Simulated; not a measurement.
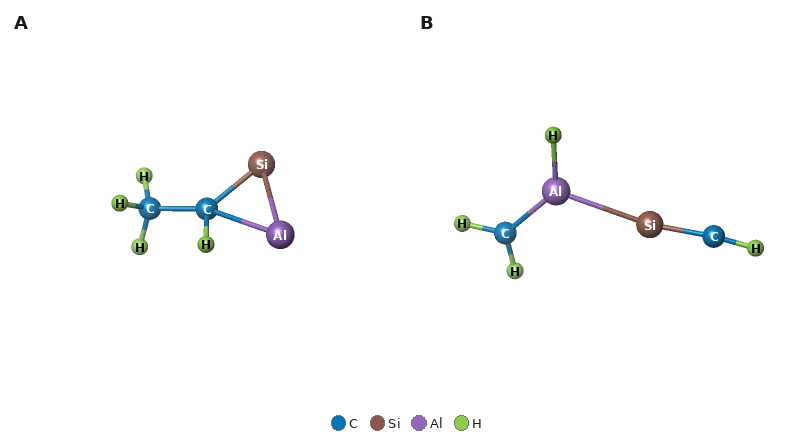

2 stationary structures of one formula. State: charge −1, singlet. Geometries: PBE0-D4/def2-TZVPD. Electronic energies: B3LYP-D4/def2-TZVPPD, without zero-point energy. No frequency run is at hand to confirm each as a minimum. Each is one conformer, not always the lowest.

### Which structure is the most stable?

A is lowest (Cs); B lies 1.357 eV above it (Cs).

Time and hardware: of two timed runs behind this (B3LYP-D4/def2-TZVPPD), the shorter took 4.1 s of wall time and the longer 4.7 s, on 2 threads of Arm Neoverse V1 or Arm Neoverse V2. Shared hosts; development build.
